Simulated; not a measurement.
Geometry relaxation of CH5Ga (part 1 of 2)

CH5Ga, computed with RKS PBE0-D4/def2-SVP.

The input holds or restrains some coordinates. It belongs to a series of runs on one base structure; here: pulled along the bonds that form and break, towards end A. Figures and captions count atoms from 1; the log counts them from 0 in places.

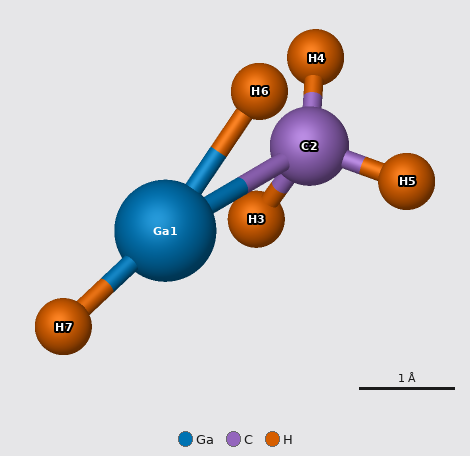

**Figure 1.** The input geometry (ball-and-stick view, seen at a tilt; atoms are numbered from 1 in the order of the input). Sticks mark near contacts. Bond lengths as drawn: C–Ga 2.18 Å, C–H 1.11 Å and Ga–H 1.57 to 1.77 Å.

### Input
```yaml
crystal:
  periodic: [false, false, false]
  atoms:
    - { symbol: Ga, position_ang: [0.0, 0.0, 0.0] }
    - { symbol: C, position_ang: [1.4139, 0.0, 1.6593] }
    - { symbol: H, position_ang: [0.4143, -0.3092, 2.0298] }
    - { symbol: H, position_ang: [2.1815, -0.7111, 2.0298] }
    - { symbol: H, position_ang: [1.6459, 1.0203, 2.0298] }
    - { symbol: H, position_ang: [1.7614, 0.0, 0.174] }
    - { symbol: H, position_ang: [-1.3596, 0.0, -0.785] }
basis:
  gaussian: { orbitals: def2-SVP }
hamiltonian:
  xc: pbe0
  dispersion: d4
relax:
  f_tol: 0.15
  max_steps: 25
  restrain:
    - { distance: [1, 5], at: 2.31, k: 30.0 }
    - { distance: [0, 1], at: 1.98, k: 30.0 }
    - { distance: [0, 5], at: 1.57, k: 30.0 }
output:
  orbitals: {}
```

Run as:
```bash
dft run input.yaml --threads 1 --pin off --max-ram 2048MiB --backend cpu --events-out ev --progress --plain --runs-dir out
```

### The program's output
```
The last accepted step is kept in [file] (removed where the run ends without a failure and the disk answers)
Engine: dft, aarch64-unknown-linux-gnu
Functional definition: PBE0
  parameter a = 0.25
  parameter kappa = 0.804
  parameter beta = 0.06672455060314922
  exchange = (1 - a)*pbe_x(kappa = kappa, mu = beta*pi^2/3) + a*exact_x
  correlation = pbe_c(beta = beta)
778 factors; integrals over basis functions are off by at most 3.6e-4 eV
mean field evaluation 1: about -53468.0207 eV, gradient 5.2e1 eV
mean field evaluation 2: about -53450.1165 eV, gradient 8.3e1 eV
mean field evaluation 4: about -53474.5554 eV, gradient 7.4e0 eV
mean field evaluation 8: about -53474.8292 eV, gradient 3.4e-1 eV
mean field evaluation 16: about -53474.8335 eV, gradient 7.9e-3 eV
mean field evaluation 32: about -53473.3765 eV, gradient 1.2e1 eV
mean field -53474.83355043 eV, -1965.1638864341 hartree, gradient 1.2e-5 eV, S^2 0.000000; 4 other end points of the search recorded, 0 dependent functions left out
the calculation of the forces begins
reference -53474.83357596 eV, -1965.1638873725 hartree; 21, 21 occupied and 50, 50 virtual orbitals, 778 factors
relax step   1: F+E_penalty+E_count = -53474.90652546 eV  Δ(F+E_penalty+E_count) = +0.000e0 eV  max|allowed force component| = 3.367e0 eV/Å  E_restraint = 10.43357414 eV  max|allowed force component, restraints' pulls added| = 2.450e1 eV/Å  Δτ_max = 0.0000 Å  (76 SCF iters, accepted)
  distance C 1 - H 5 = 1.5254 Å
  distance Ga 0 - C 1 = 2.1800 Å
  distance Ga 0 - H 5 = 1.7700 Å
these checks for a lower state are left out or cut short: starts, cluster_reference, orbital_swaps, neighbouring_geometries, increment
778 factors; integrals over basis functions are off by at most 5.3e-4 eV
mean field -53476.02844365 eV, -1965.2077979502 hartree, gradient 1.3e-5 eV, S^2 0.000000; 0 other end points of the search recorded, 0 dependent functions left out
the calculation of the forces begins
reference -53476.02847079 eV, -1965.2077989474 hartree; 21, 21 occupied and 50, 50 virtual orbitals, 778 factors
relax step   2: F+E_penalty+E_count = -53476.10238667 eV  Δ(F+E_penalty+E_count) = -1.196e0 eV  max|allowed force component| = 2.910e0 eV/Å  E_restraint = 3.94955213 eV  max|allowed force component, restraints' pulls added| = 1.672e1 eV/Å  Δτ_max = 0.1949 Å  (39 SCF iters, accepted)
  distance C 1 - H 5 = 1.8370 Å
  distance Ga 0 - C 1 = 2.1631 Å
  distance Ga 0 - H 5 = 1.6480 Å
these checks for a lower state are left out or cut short: starts, cluster_reference, orbital_swaps, neighbouring_geometries, increment
778 factors; integrals over basis functions are off by at most 7.6e-4 eV
mean field -53477.16057992 eV, -1965.2494031909 hartree, gradient 2.3e-5 eV, S^2 0.000000; 0 other end points of the search recorded, 0 dependent functions left out
the calculation of the forces begins
reference -53477.16060639 eV, -1965.2494041635 hartree; 21, 21 occupied and 50, 50 virtual orbitals, 778 factors
relax step   3: F+E_penalty+E_count = -53477.23490541 eV  Δ(F+E_penalty+E_count) = -1.133e0 eV  max|allowed force component| = 3.614e0 eV/Å  E_restraint = 0.79356300 eV  max|allowed force component, restraints' pulls added| = 7.957e0 eV/Å  Δτ_max = 0.1949 Å  (31 SCF iters, accepted)
  distance C 1 - H 5 = 2.1236 Å
  distance Ga 0 - C 1 = 2.1110 Å
  distance Ga 0 - H 5 = 1.6017 Å
these checks for a lower state are left out or cut short: starts, cluster_reference, orbital_swaps, neighbouring_geometries, increment
778 factors; integrals over basis functions are off by at most 7.2e-4 eV
mean field -53478.58846928 eV, -1965.3018771568 hartree, gradient 6.3e-6 eV, S^2 0.000000; 0 other end points of the search recorded, 0 dependent functions left out
the calculation of the forces begins
reference -53478.58849604 eV, -1965.3018781404 hartree; 21, 21 occupied and 50, 50 virtual orbitals, 778 factors
relax step   4: F+E_penalty+E_count = -53478.66343577 eV  Δ(F+E_penalty+E_count) = -1.429e0 eV  max|allowed force component| = 2.052e0 eV/Å  E_restraint = 0.02660179 eV  max|allowed force component, restraints' pulls added| = 2.138e0 eV/Å  Δτ_max = 0.1901 Å  (30 SCF iters, accepted)
  distance C 1 - H 5 = 2.3115 Å
  distance Ga 0 - C 1 = 2.0198 Å
  distance Ga 0 - H 5 = 1.5838 Å
these checks for a lower state are left out or cut short: starts, cluster_reference, orbital_swaps, neighbouring_geometries, increment
778 factors; integrals over basis functions are off by at most 7.2e-4 eV
mean field evaluation 64: about -53479.1339 eV, gradient 2.0e-3 eV
mean field -53479.13390254 eV, -1965.3219214593 hartree, gradient 7.9e-6 eV, S^2 0.000000; 0 other end points of the search recorded, 0 dependent functions left out
the calculation of the forces begins
reference -53479.13392896 eV, -1965.3219224302 hartree; 21, 21 occupied and 50, 50 virtual orbitals, 778 factors
relax step   5: F+E_penalty+E_count = -53479.20964808 eV  Δ(F+E_penalty+E_count) = -5.462e-1 eV  max|allowed force component| = 1.825e0 eV/Å  E_restraint = 0.02776473 eV  max|allowed force component, restraints' pulls added| = 1.360e0 eV/Å  Δτ_max = 0.2000 Å  (29 SCF iters, accepted)
  distance C 1 - H 5 = 2.3503 Å
  distance Ga 0 - C 1 = 1.9709 Å
  distance Ga 0 - H 5 = 1.5821 Å
these checks for a lower state are left out or cut short: starts, cluster_reference, orbital_swaps, neighbouring_geometries, increment
778 factors; integrals over basis functions are off by at most 7.3e-4 eV
mean field -53479.48944738 eV, -1965.3349874912 hartree, gradient 9.3e-6 eV, S^2 0.000000; 0 other end points of the search recorded, 0 dependent functions left out
the calculation of the forces begins
reference -53479.48947382 eV, -1965.3349884630 hartree; 21, 21 occupied and 50, 50 virtual orbitals, 778 factors
relax step   6: F+E_penalty+E_count = -53479.56507294 eV  Δ(F+E_penalty+E_count) = -3.554e-1 eV  max|allowed force component| = 1.633e0 eV/Å  E_restraint = 0.09902470 eV  max|allowed force component, restraints' pulls added| = 6.695e-1 eV/Å  Δτ_max = 0.1971 Å  (27 SCF iters, accepted)
  distance C 1 - H 5 = 2.3889 Å
  distance Ga 0 - C 1 = 1.9621 Å
  distance Ga 0 - H 5 = 1.5628 Å
these checks for a lower state are left out or cut short: starts, cluster_reference, orbital_swaps, neighbouring_geometries, increment
778 factors; integrals over basis functions are off by at most 7.5e-4 eV
mean field -53479.55399909 eV, -1965.3373597231 hartree, gradient 1.0e-5 eV, S^2 0.000000; 0 other end points of the search recorded, 0 dependent functions left out
the calculation of the forces begins
reference -53479.55402559 eV, -1965.3373606967 hartree; 21, 21 occupied and 50, 50 virtual orbitals, 778 factors
relax step   7: F+E_penalty+E_count = -53479.62958548 eV  Δ(F+E_penalty+E_count) = -6.451e-2 eV  max|allowed force component| = 1.573e0 eV/Å  E_restraint = 0.08850226 eV  max|allowed force component, restraints' pulls added| = 3.888e-1 eV/Å  Δτ_max = 0.1113 Å  (27 SCF iters, accepted)
  distance C 1 - H 5 = 2.3832 Å
  distance Ga 0 - C 1 = 1.9619 Å
  distance Ga 0 - H 5 = 1.5556 Å
these checks for a lower state are left out or cut short: starts, cluster_reference, orbital_swaps, neighbouring_geometries, increment
778 factors; integrals over basis functions are off by at most 7.1e-4 eV
mean field -53479.54721327 eV, -1965.3371103484 hartree, gradient 1.1e-5 eV, S^2 0.000000; 0 other end points of the search recorded, 0 dependent functions left out
the calculation of the forces begins
reference -53479.54723965 eV, -1965.3371113180 hartree; 21, 21 occupied and 50, 50 virtual orbitals, 778 factors
relax step   8: F+E_penalty+E_count = -53479.62275671 eV  Δ(F+E_penalty+E_count) = +6.829e-3 eV  max|allowed force component| = 1.427e0 eV/Å  E_restraint = 0.07571355 eV  max|allowed force component, restraints' pulls added| = 6.584e-1 eV/Å  Δτ_max = 0.1740 Å  (27 SCF iters, accepted)
  distance C 1 - H 5 = 2.3710 Å
  distance Ga 0 - C 1 = 1.9475 Å
  distance Ga 0 - H 5 = 1.5536 Å
these checks for a lower state are left out or cut short: starts, cluster_reference, orbital_swaps, neighbouring_geometries, increment
778 factors; integrals over basis functions are off by at most 7.5e-4 eV
mean field -53479.57008147 eV, -1965.3379507393 hartree, gradient 1.2e-5 eV, S^2 0.000000; 0 other end points of the search recorded, 0 dependent functions left out
the calculation of the forces begins
reference -53479.57010775 eV, -1965.3379517051 hartree; 21, 21 occupied and 50, 50 virtual orbitals, 778 factors
relax step   9: F+E_penalty+E_count = -53479.64574811 eV  Δ(F+E_penalty+E_count) = -2.299e-2 eV  max|allowed force component| = 1.511e0 eV/Å  E_restraint = 0.05913350 eV  max|allowed force component, restraints' pulls added| = 6.050e-2 eV/Å  Δτ_max = 0.1188 Å  (27 SCF iters, accepted)
  distance C 1 - H 5 = 2.3669 Å
  distance Ga 0 - C 1 = 1.9575 Å
  distance Ga 0 - H 5 = 1.5558 Å
778 factors; integrals over basis functions are off by at most 7.5e-4 eV
mean field evaluation 96: about -53479.5701 eV, gradient 1.2e-5 eV
```

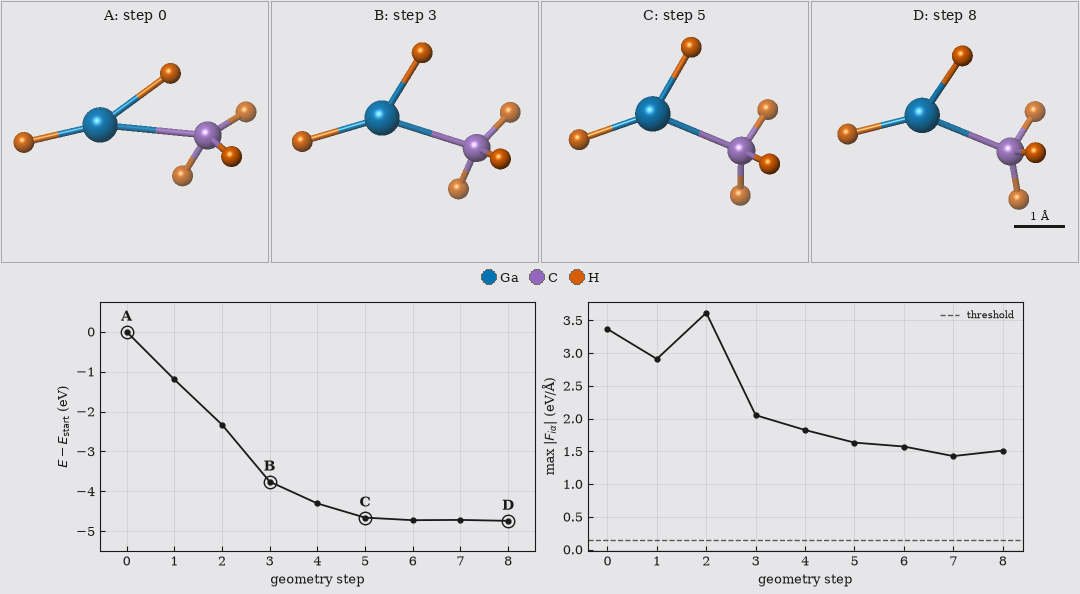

**Figure 2.** Frames of the restrained relaxation (ball-and-stick view, seen at a tilt) above the curves, on which the letters mark them (the first geometry is step 0 here and step 1 in the log).

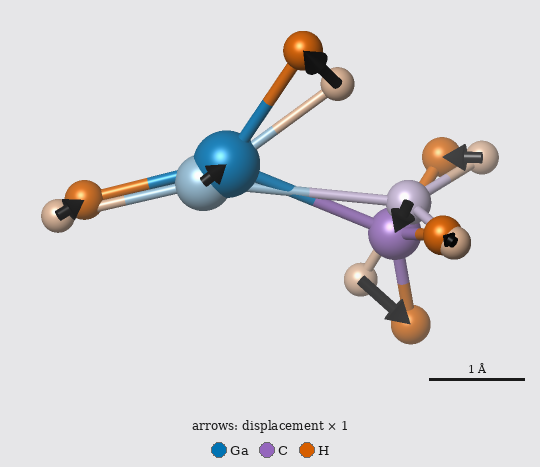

**Figure 3.** Start (faint) and end (solid) with the displacements as black arrows, at true length (ball-and-stick view, seen at a tilt). The two geometries are laid on each other by the best rigid fit. Over 8 geometry steps the energy falls by 4.739 eV. Largest force component: 3.4 eV/Å at the start, 1.5 eV/Å at the end. The largest move after the best rigid fit is that of H3, 0.71 Å. Largest moves by element: H 0.71 Å, C 0.38 Å, Ga 0.31 Å. Distances before and after: Ga1–C2 2.180 → 1.958 Å, Ga1–H6 1.770 → 1.556 Å, Ga1–H7 1.570 → 1.549 Å, C2–H3 1.110 → 1.101 Å. Among the angles that change: Ga1–C2–H3 70.7° → 123.8°, C2–Ga1–H6 43.9° → 83.9°, Ga1–C2–H4 134.6° → 104.2°. (Atoms are counted from 1 in the order of the input.)

Time and hardware: the PBE0-D4/def2-SVP relaxation behind this (7 atoms in its input) needed 24 s of wall time on one thread of Arm Neoverse V2, with a peak memory of 0.13 GiB. The host was shared, and the program was a development build.
